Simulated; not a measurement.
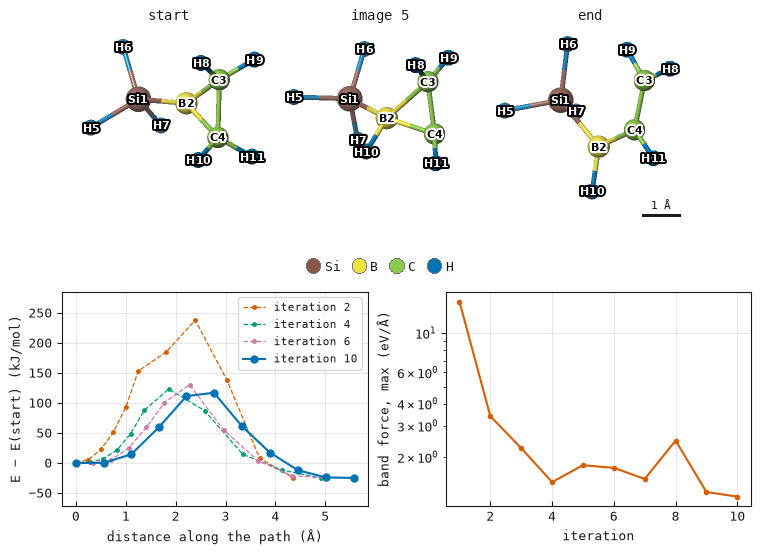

A nudged-elastic-band calculation for C₂H₇BSi. Images are numbered from 0 (start) to 10 (end). The plot follows the band through its iterations. A ball-and-stick model, seen from a free direction.

These are results of RKS PBE/6-31G* in the program, not measurements. Settings: 9 movable images; climbing image; force threshold 0.05 eV/Å; iteration limit 10; starting path through a guess of the saddle point.

**Judge this run.**

The result isn't final. The band hadn't converged when the run stopped after 10 iterations. The largest component of the band force went from 15 to 1.2 eV/Å. The barrier read from it is provisional: over the last two iterations the highest image moved from 147.8 kJ/mol to 116.9 kJ/mol. The iteration limit was low. The first iteration put the highest image at 623.8 kJ/mol. Forward barrier 116.9 kJ/mol, backward barrier 141.9 kJ/mol, with image 5 at the top; the reaction energy is −25.0 kJ/mol.

Cost: 4 min on 1 thread of Arm Neoverse V1 (shared host), peak memory 0.11 GiB.
